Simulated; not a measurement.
# C2H9AlBNOSi: molecular dynamics

Purpose: to follow the molecule's vibrations and see whether its bonds hold. The start is relaxed first. Runs: 175 steps of 0.5 fs under a Langevin thermostat, set from 700 K to 175 K by a schedule; 250 steps of 0.5 fs under a Nosé-Hoover thermostat at 100 K. SMILES of the start: B[CH]1[Al]([OH])[CH2][SiH]1N.

Program: an electronic-structure code. Level of theory: RKS PBE-D4/STO-3G. These are calculated values, not measurements.

## Step 1: The system as given

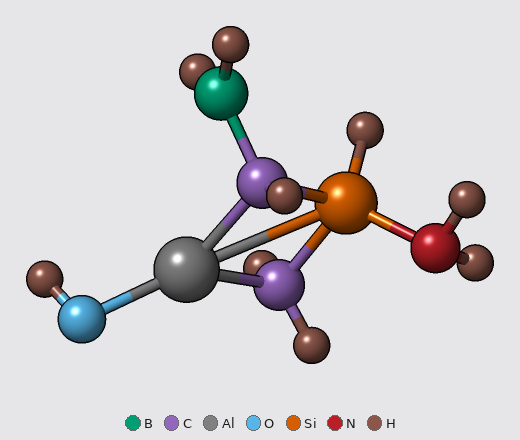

Start, viewed from a chosen angle; boron teal, carbon purple, aluminium grey, oxygen blue, silicon orange, nitrogen red, hydrogen brown.

As a file:

```xyz
16

B    -0.9364   -1.6886    1.1550
C     0.0863   -0.5097    0.8723
Al    1.2750   -0.9686   -0.6663
O     2.6597   -2.2049   -1.0788
C     0.3982    0.6050   -1.5023
Si   -0.6665    0.9650   -0.0005
N    -0.1701    2.4860    0.7945
H    -1.5919   -2.0654    0.2486
H    -1.2172   -1.9594    2.2935
H     0.6310   -0.2054    1.8189
H     2.0681   -2.9569   -1.4700
H    -0.1918    0.3421   -2.3533
H     1.0457    1.4751   -1.7087
H    -2.1357    0.8494   -0.2405
H    -0.5455    3.2394    0.1817
H    -0.7318    2.5741    1.7002
```

## Step 2: Relaxing the start

The input, input.yaml:

```yaml
crystal:
  periodic: [false, false, false]
  atoms:
    - { symbol: B, position_ang: [-0.9364, -1.6886, 1.155] }
    - { symbol: C, position_ang: [0.0863, -0.5097, 0.8723] }
    - { symbol: Al, position_ang: [1.275, -0.9686, -0.6663] }
    - { symbol: O, position_ang: [2.6597, -2.2049, -1.0788] }
    - { symbol: C, position_ang: [0.3982, 0.605, -1.5023] }
    - { symbol: Si, position_ang: [-0.6665, 0.965, -0.0005] }
    - { symbol: "N", position_ang: [-0.1701, 2.486, 0.7945] }
    - { symbol: H, position_ang: [-1.5919, -2.0654, 0.2486] }
    - { symbol: H, position_ang: [-1.2172, -1.9594, 2.2935] }
    - { symbol: H, position_ang: [0.631, -0.2054, 1.8189] }
    - { symbol: H, position_ang: [2.0681, -2.9569, -1.47] }
    - { symbol: H, position_ang: [-0.1918, 0.3421, -2.3533] }
    - { symbol: H, position_ang: [1.0457, 1.4751, -1.7087] }
    - { symbol: H, position_ang: [-2.1357, 0.8494, -0.2405] }
    - { symbol: H, position_ang: [-0.5455, 3.2394, 0.1817] }
    - { symbol: H, position_ang: [-0.7318, 2.5741, 1.7002] }
basis:
  gaussian: { orbitals: STO-3G }
hamiltonian:
  xc: pbe
  dispersion: d4
relax:
  f_tol: 0.02
  max_steps: 40
scf:
  lower_state_search: "off"
```

Launch:

```bash
$ dft run input.yaml --threads 1 --pin off --max-ram 2048MiB --backend cpu --events-out ev --progress --plain --runs-dir out
```

What it wrote (excerpt; [...] marks lines left out):

```text
Warning: RAYON_NUM_THREADS=1 ignored (pool sized by the plan → 1); use --threads N
[...]
Functional definition: PBE
[...]
736 factors; integrals over basis functions are off by at most 2.7e-5 eV
[...]
mean field -20639.10058395 eV, -758.4729567755 hartree, gradient 2.2e-6 eV, S^2 0.000000; 0 other end points of the search recorded, 0 dependent functions left out
[...]
reference -20639.10061387 eV, -758.4729578749 hartree; 34, 34 occupied and 18, 18 virtual orbitals, 736 factors
relax step   1: F+E_penalty+E_count = -20639.51359979 eV  Δ(F+E_penalty+E_count) = +0.000e0 eV  max|allowed force component| = 2.582e0 eV/Å  Δτ_max = 0.0000 Å  (17 SCF iters, accepted)
[...]
relax step  10: F+E_penalty+E_count = -20641.06565003 eV  Δ(F+E_penalty+E_count) = +2.756e-2 eV  max|allowed force component| = 1.773e0 eV/Å  Δτ_max = 0.1948 Å  (24 SCF iters, rejected (line search))
[...]
relax step  11: F+E_penalty+E_count = -20641.14281725 eV  Δ(F+E_penalty+E_count) = -4.960e-2 eV  max|allowed force component| = 3.668e-1 eV/Å  Δτ_max = 0.0930 Å  (18 SCF iters, accepted)
[...]
737 factors; integrals over basis functions are off by at most 7.9e-5 eV
[...]
mean field -20640.73307368 eV, -758.5329496663 hartree, gradient 2.8e-6 eV, S^2 0.000000; 0 other end points of the search recorded, 0 dependent functions left out
[...]
reference -20640.73310294 eV, -758.5329507417 hartree; 34, 34 occupied and 18, 18 virtual orbitals, 737 factors
```

## Step 3: The output, continued: start relaxed

The log, continued:

```text
relax step  12: F+E_penalty+E_count = -20641.16477979 eV  Δ(F+E_penalty+E_count) = -2.196e-2 eV  max|allowed force component| = 2.027e-1 eV/Å  Δτ_max = 0.1000 Å  (18 SCF iters, accepted)
these checks for a lower state are left out or cut short: stability, starts, cluster_reference, orbital_swaps, neighbouring_geometries, increment
737 factors; integrals over basis functions are off by at most 9.0e-5 eV
mean field -20640.74189048 eV, -758.5332736778 hartree, gradient 1.6e-6 eV, S^2 0.000000; 0 other end points of the search recorded, 0 dependent functions left out
the calculation of the forces begins
reference -20640.74191971 eV, -758.5332747519 hartree; 34, 34 occupied and 18, 18 virtual orbitals, 737 factors
relax step  13: F+E_penalty+E_count = -20641.17506526 eV  Δ(F+E_penalty+E_count) = -1.029e-2 eV  max|allowed force component| = 2.521e-1 eV/Å  Δτ_max = 0.1467 Å  (19 SCF iters, accepted)
these checks for a lower state are left out or cut short: stability, starts, cluster_reference, orbital_swaps, neighbouring_geometries, increment
737 factors; integrals over basis functions are off by at most 8.7e-5 eV
mean field -20640.74414741 eV, -758.5333566186 hartree, gradient 2.3e-6 eV, S^2 0.000000; 0 other end points of the search recorded, 0 dependent functions left out
the calculation of the forces begins
reference -20640.74417670 eV, -758.5333576950 hartree; 34, 34 occupied and 18, 18 virtual orbitals, 737 factors
relax step  14: F+E_penalty+E_count = -20641.17709831 eV  Δ(F+E_penalty+E_count) = -2.033e-3 eV  max|allowed force component| = 2.884e-1 eV/Å  Δτ_max = 0.0341 Å  (20 SCF iters, accepted)
these checks for a lower state are left out or cut short: stability, starts, cluster_reference, orbital_swaps, neighbouring_geometries, increment
737 factors; integrals over basis functions are off by at most 8.6e-5 eV
mean field -20640.74397376 eV, -758.5333502368 hartree, gradient 2.4e-6 eV, S^2 0.000000; 0 other end points of the search recorded, 0 dependent functions left out
the calculation of the forces begins
reference -20640.74400294 eV, -758.5333513091 hartree; 34, 34 occupied and 18, 18 virtual orbitals, 737 factors
relax step  15: F+E_penalty+E_count = -20641.17712603 eV  Δ(F+E_penalty+E_count) = -2.772e-5 eV  max|allowed force component| = 1.578e-1 eV/Å  Δτ_max = 0.0926 Å  (19 SCF iters, accepted)
these checks for a lower state are left out or cut short: stability, starts, cluster_reference, orbital_swaps, neighbouring_geometries, increment
737 factors; integrals over basis functions are off by at most 8.8e-5 eV
mean field evaluation 128: about -20640.7501 eV, gradient 2.0e-6 eV
mean field -20640.75012123 eV, -758.5335761521 hartree, gradient 2.0e-6 eV, S^2 0.000000; 0 other end points of the search recorded, 0 dependent functions left out
the calculation of the forces begins
reference -20640.75015043 eV, -758.5335772252 hartree; 34, 34 occupied and 18, 18 virtual orbitals, 737 factors
relax step  16: F+E_penalty+E_count = -20641.18356842 eV  Δ(F+E_penalty+E_count) = -6.442e-3 eV  max|allowed force component| = 5.625e-2 eV/Å  Δτ_max = 0.0429 Å  (20 SCF iters, accepted)
these checks for a lower state are left out or cut short: stability, starts, cluster_reference, orbital_swaps, neighbouring_geometries, increment
737 factors; integrals over basis functions are off by at most 8.8e-5 eV
mean field -20640.75099695 eV, -758.5336083344 hartree, gradient 1.9e-6 eV, S^2 0.000000; 0 other end points of the search recorded, 0 dependent functions left out
the calculation of the forces begins
reference -20640.75102616 eV, -758.5336094077 hartree; 34, 34 occupied and 18, 18 virtual orbitals, 737 factors
relax step  17: F+E_penalty+E_count = -20641.18477770 eV  Δ(F+E_penalty+E_count) = -1.209e-3 eV  max|allowed force component| = 4.060e-2 eV/Å  Δτ_max = 0.0288 Å  (20 SCF iters, accepted)
these checks for a lower state are left out or cut short: stability, starts, cluster_reference, orbital_swaps, neighbouring_geometries, increment
737 factors; integrals over basis functions are off by at most 8.8e-5 eV
mean field -20640.75166259 eV, -758.5336327961 hartree, gradient 1.9e-6 eV, S^2 0.000000; 0 other end points of the search recorded, 0 dependent functions left out
the calculation of the forces begins
reference -20640.75169180 eV, -758.5336338695 hartree; 34, 34 occupied and 18, 18 virtual orbitals, 737 factors
relax step  18: F+E_penalty+E_count = -20641.18578515 eV  Δ(F+E_penalty+E_count) = -1.007e-3 eV  max|allowed force component| = 2.586e-2 eV/Å  Δτ_max = 0.0458 Å  (20 SCF iters, accepted)
these checks for a lower state are left out or cut short: stability, starts, cluster_reference, orbital_swaps, neighbouring_geometries, increment
737 factors; integrals over basis functions are off by at most 8.8e-5 eV
mean field -20640.75181619 eV, -758.5336384408 hartree, gradient 2.0e-6 eV, S^2 0.000000; 0 other end points of the search recorded, 0 dependent functions left out
the calculation of the forces begins
reference -20640.75184540 eV, -758.5336395143 hartree; 34, 34 occupied and 18, 18 virtual orbitals, 737 factors
relax step  19: F+E_penalty+E_count = -20641.18613901 eV  Δ(F+E_penalty+E_count) = -3.539e-4 eV  max|allowed force component| = 2.529e-2 eV/Å  Δτ_max = 0.0254 Å  (19 SCF iters, accepted)
these checks for a lower state are left out or cut short: stability, starts, cluster_reference, orbital_swaps, neighbouring_geometries, increment
737 factors; integrals over basis functions are off by at most 8.7e-5 eV
mean field -20640.75188762 eV, -758.5336410661 hartree, gradient 2.0e-6 eV, S^2 0.000000; 0 other end points of the search recorded, 0 dependent functions left out
the calculation of the forces begins
reference -20640.75191685 eV, -758.5336421400 hartree; 34, 34 occupied and 18, 18 virtual orbitals, 737 factors
relax step  20: F+E_penalty+E_count = -20641.18639851 eV  Δ(F+E_penalty+E_count) = -2.595e-4 eV  max|allowed force component| = 1.782e-2 eV/Å  Δτ_max = 0.0228 Å  (20 SCF iters, accepted)
these checks for a lower state are left out or cut short: stability, starts, cluster_reference, orbital_swaps, neighbouring_geometries, increment
737 factors; integrals over basis functions are off by at most 8.7e-5 eV
mean field evaluation 160: about -20640.7518 eV, gradient 1.1e-4 eV
mean field -20640.75183929 eV, -758.5336392897 hartree, gradient 2.0e-6 eV, S^2 0.000000; 0 other end points of the search recorded, 0 dependent functions left out
the calculation of the forces begins
reference -20640.75186852 eV, -758.5336403638 hartree; 34, 34 occupied and 18, 18 virtual orbitals, 737 factors
relax step  21: F+E_penalty+E_count = -20641.18656821 eV  Δ(F+E_penalty+E_count) = -1.697e-4 eV  max|allowed force component| = 1.347e-2 eV/Å  Δτ_max = 0.0201 Å  (20 SCF iters, accepted)
Total energy: -20641.18659744 eV, -758.5496163572 hartree
Atom 0 at    -0.767547    -1.821149     0.746893 Å, force    -0.013431    -0.002474    -0.013466 eV/Å
Atom 1 at    -0.233236    -0.477526     1.062540 Å, force     0.000800     0.013423     0.005005 eV/Å
Atom 2 at     0.869778    -0.945442    -0.604836 Å, force     0.003204     0.006223     0.002286 eV/Å
Atom 3 at     2.238205    -1.936150    -0.865067 Å, force    -0.001547    -0.000899     0.000271 eV/Å
Atom 4 at     0.096755     0.507553    -1.574202 Å, force    -0.000730     0.005150    -0.001530 eV/Å
Atom 5 at    -0.720905     1.050377     0.045647 Å, force     0.007223    -0.011512    -0.001888 eV/Å
Atom 6 at     0.180851     2.469081     0.717640 Å, force     0.003469     0.000487     0.000152 eV/Å
Atom 7 at    -1.342134    -2.001570    -0.280991 Å, force     0.001918     0.000278     0.008170 eV/Å
Atom 8 at    -0.543042    -2.768064     1.408622 Å, force     0.004432    -0.006761     0.004178 eV/Å
Atom 9 at     0.306045    -0.317355     2.012331 Å, force     0.000155    -0.004372    -0.001929 eV/Å
Atom 10 at     2.305557    -2.521609    -0.016516 Å, force    -0.000344     0.000594     0.000179 eV/Å
Atom 11 at    -0.626836     0.238586    -2.359290 Å, force    -0.000504    -0.001428    -0.000594 eV/Å
Atom 12 at     0.792714     1.253706    -1.987819 Å, force    -0.001233    -0.000951     0.000064 eV/Å
Atom 13 at    -2.179106     1.228315    -0.023186 Å, force    -0.000503     0.000387    -0.000550 eV/Å
Atom 14 at    -0.104192     3.307085     0.120968 Å, force    -0.001437     0.002318    -0.000158 eV/Å
Atom 15 at    -0.295808     2.711361     1.641567 Å, force    -0.001472    -0.000462    -0.000189 eV/Å
Dipole moment:     0.087938     0.227519    -0.081797 e Å
Checks for a lower state left out: stability, starts, cluster_reference, orbital_swaps, neighbouring_geometries, increment
```

Run time: 1.8 min. Hardware: 1 thread of Arm Neoverse V1, shared host; peak memory 0.21 GiB.

The steps of the relaxation:

| step | energy from step 1 (eV) | largest force component (eV/Å) |
| --- | --- | --- |
| 1 | 0.0000 | 2.5820 |
| 2 | -0.7090 | 1.5960 |
| 3 | -0.9977 | 0.8166 |
| 4 | -1.1231 | 0.5984 |
| 5 | -1.2436 | 0.7784 |
| 6 | -1.3734 | 0.5806 |
| 7 | -1.4596 | 0.6819 |
| 8 | -1.5354 | 0.4889 |
| 9 | -1.5796 | 0.6508 |
| 10x | -1.5521 | 1.7729 |
| 11 | -1.6292 | 0.3668 |
| 12 | -1.6512 | 0.2027 |
| 13 | -1.6615 | 0.2521 |
| 14 | -1.6635 | 0.2884 |
| 15 | -1.6635 | 0.1578 |
| 16 | -1.6700 | 0.0563 |
| 17 | -1.6712 | 0.0406 |
| 18 | -1.6722 | 0.0259 |
| 19 | -1.6725 | 0.0253 |
| 20 | -1.6728 | 0.0178 |
| 21 | -1.6730 | 0.0135 |

Step 1 is the start. 1 step was tried and not accepted (10; marked x where the table lists them).

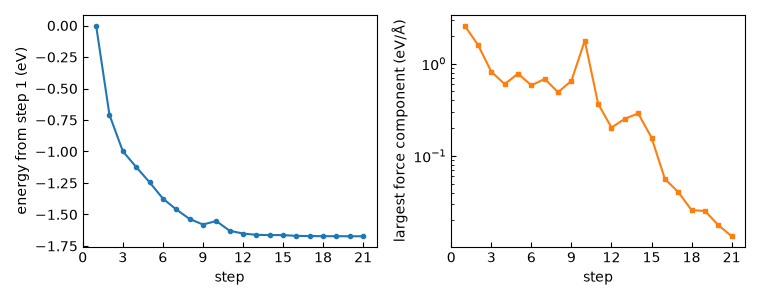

Energy and largest force along the relaxation.

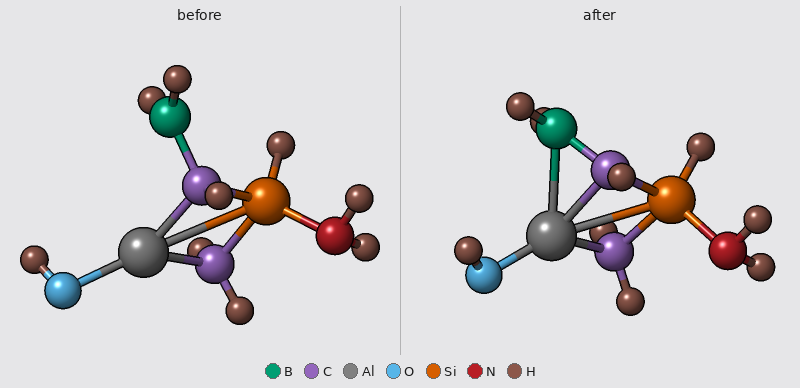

The structure before (left) and after (right), drawn at the same scale.

After: Bond lengths (14 of 17 bonds, heavy atoms first): B1–C2 1.480 Å, B1–Al3 2.297 Å, C2–Al3 2.053 Å, Al3–O4 1.709 Å, Al3–C5 1.910 Å, C2–Si6 1.899 Å, C5–Si6 1.894 Å, Si6–N7 1.810 Å, B1–H8 1.191 Å, B1–H9 1.177 Å, C2–H10 1.104 Å, O4–H11 1.033 Å, C5–H12 1.101 Å, C5–H13 1.101 Å. Angles (14 of 34 angles, heavy atoms first): B1–C2–Al3 79.3°, B1–C2–Si6 121.6°, Al3–C2–Si6 83.5°, C2–B1–Al3 61.4°, B1–Al3–C2 39.3°, B1–Al3–O4 116.1°, B1–Al3–C5 107.5°, C2–Al3–O4 133.3°, C2–Al3–C5 91.2°, O4–Al3–C5 133.4°, Al3–C5–Si6 87.6°, C2–Si6–C5 96.7°, C2–Si6–N7 107.7°, C5–Si6–N7 109.1°.

Pairs that crossed the distance rule for bonds on the way: came closer B1–Al3, Al3–Si6.

## Step 4: Run 1

175 steps of 0.5 fs under a Langevin thermostat, set from 700 K to 175 K by a schedule, from the relaxed start.

The input, input.yaml:

```yaml
crystal:
  periodic: [false, false, false]
  atoms:
    - { symbol: B, position_ang: [-0.767547, -1.821149, 0.746893] }
    - { symbol: C, position_ang: [-0.233236, -0.477526, 1.06254] }
    - { symbol: Al, position_ang: [0.869778, -0.945442, -0.604836] }
    - { symbol: O, position_ang: [2.238205, -1.93615, -0.865067] }
    - { symbol: C, position_ang: [0.096755, 0.507553, -1.574202] }
    - { symbol: Si, position_ang: [-0.720905, 1.050377, 0.045647] }
    - { symbol: "N", position_ang: [0.180851, 2.469081, 0.71764] }
    - { symbol: H, position_ang: [-1.342134, -2.00157, -0.280991] }
    - { symbol: H, position_ang: [-0.543042, -2.768064, 1.408622] }
    - { symbol: H, position_ang: [0.306045, -0.317355, 2.012331] }
    - { symbol: H, position_ang: [2.305557, -2.521609, -0.016516] }
    - { symbol: H, position_ang: [-0.626836, 0.238586, -2.35929] }
    - { symbol: H, position_ang: [0.792714, 1.253706, -1.987819] }
    - { symbol: H, position_ang: [-2.179106, 1.228315, -0.023186] }
    - { symbol: H, position_ang: [-0.104192, 3.307085, 0.120968] }
    - { symbol: H, position_ang: [-0.295808, 2.711361, 1.641567] }
basis:
  gaussian: { orbitals: STO-3G }
hamiltonian:
  xc: pbe
  dispersion: d4
md:
  timestep: 0.5
  n_steps: 175
  ensemble: nvt_langevin
  temperature: 700.0
  initial_velocities: maxwell_boltzmann
  seed: 448704
  friction: 0.001
  temperature_schedule:
    - { n_steps: 43, end_temperature: 700.0 }
    - { n_steps: 131, end_temperature: 175.0 }
scf:
  lower_state_search: "off"
```

Launch:

```bash
$ dft run input.yaml --threads 1 --pin off --max-ram 2048MiB --backend cpu --events-out ev --progress --plain --runs-dir out
```

What it wrote (excerpt; [...] marks lines left out):

```text
Warning: RAYON_NUM_THREADS=1 ignored (pool sized by the plan → 1); use --threads N
[...]
[... 1 set-up line as earlier in the session ...]
[...]
738 factors; integrals over basis functions are off by at most 3.1e-5 eV
[...]
mean field -20640.75182455 eV, -758.5336387479 hartree, gradient 2.3e-6 eV, S^2 0.000000; 0 other end points of the search recorded, 0 dependent functions left out
[...]
reference -20640.75185331 eV, -758.5336398049 hartree; 34, 34 occupied and 18, 18 virtual orbitals, 738 factors
[...]
md step    63: t =    31.50 fs  T =   290.4 K (target 621.9 K)  F+E_penalty+E_count = -20640.41835527 eV  E_kin = 0.600666 eV  (21 SCF iters, 3 dispersion substeps)
[...]
md step    83: t =    41.50 fs  T =   346.5 K (target 541.7 K)  F+E_penalty+E_count = -20640.46061939 eV  E_kin = 0.716686 eV  (21 SCF iters, 3 dispersion substeps)
md step    84: t =    42.00 fs  T =   305.8 K (target 537.7 K)  F+E_penalty+E_count = -20640.37922742 eV  E_kin = 0.632464 eV  (21 SCF iters, 3 dispersion substeps)
```

## Step 5: The output, continued: dynamics from the start

The log, continued (excerpt; [...] marks lines left out):

```text
md step    85: t =    42.50 fs  T =   287.3 K (target 533.7 K)  F+E_penalty+E_count = -20640.33861743 eV  E_kin = 0.594140 eV  (21 SCF iters, 3 dispersion substeps)
[...]
md step   107: t =    53.50 fs  T =   373.0 K (target 445.5 K)  F+E_penalty+E_count = -20640.48921520 eV  E_kin = 0.771448 eV  (20 SCF iters, 3 dispersion substeps)
[...]
Atom 13 at    -2.251443     0.758288     0.082215 Å, force     0.571979    -0.148786     0.211427 eV/Å
Atom 14 at    -0.532209     3.127093    -0.327351 Å, force    -0.450243     0.405791     1.837511 eV/Å
Atom 15 at    -0.856219     2.816321     1.454955 Å, force     0.051225     0.528406    -1.670162 eV/Å
Dipole moment:     0.130614     0.145883    -0.188776 e Å
Checks for a lower state left out: stability, starts, cluster_reference, orbital_swaps, neighbouring_geometries, increment
```

Run time: 10 min. Hardware: 1 thread of Arm Neoverse V1, shared host; peak memory 0.096 GiB.

## Step 6: Frames and traces

One step in 13; energies are changes from step 0:

| time (fs) | T (K) | potential energy change (meV/atom) |
| --- | --- | --- |
| 0.0 | 656 | 0.0 |
| 6.5 | 375 | 38.2 |
| 13.0 | 334 | 40.3 |
| 19.5 | 449 | 26.8 |
| 26.0 | 356 | 39.0 |
| 32.5 | 291 | 48.0 |
| 39.0 | 385 | 39.8 |
| 45.5 | 470 | 29.1 |
| 52.0 | 334 | 47.7 |
| 58.5 | 242 | 60.4 |
| 65.0 | 426 | 36.5 |
| 71.5 | 359 | 44.6 |
| 78.0 | 260 | 56.5 |
| 84.5 | 353 | 44.0 |
| 87.5 | 304 | 50.8 |

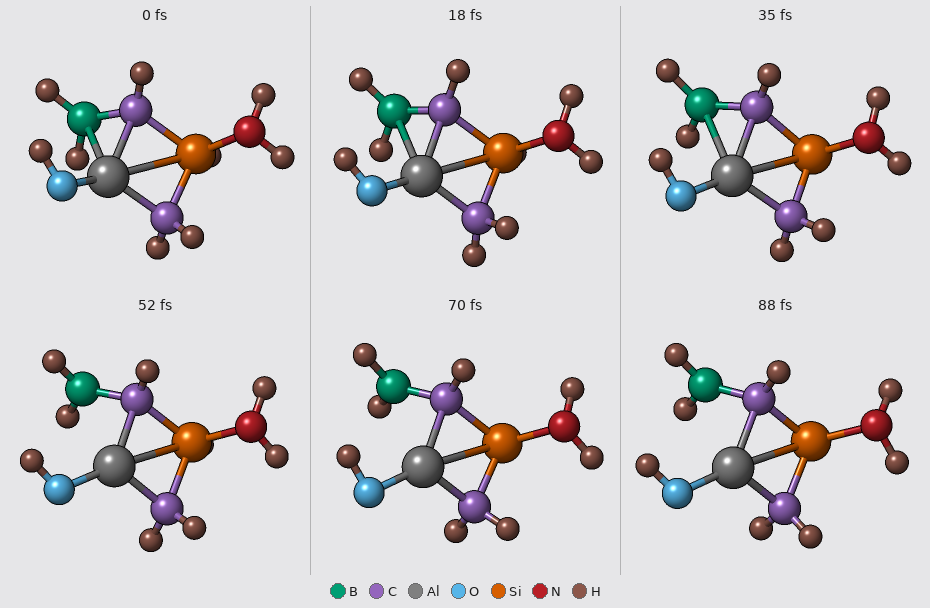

The system at six times, viewed from a chosen angle. Sticks join atoms within a bonding distance in each frame.

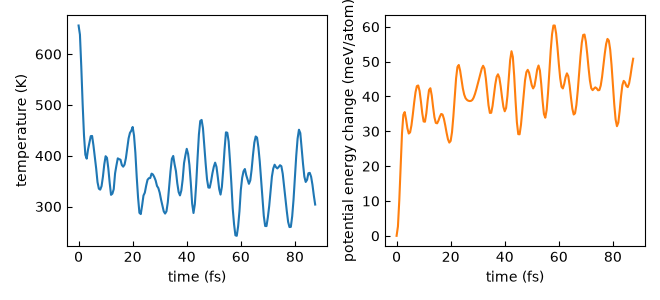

Traces against time; each panel has its own scale.

(Continued in part 2 of 2.)
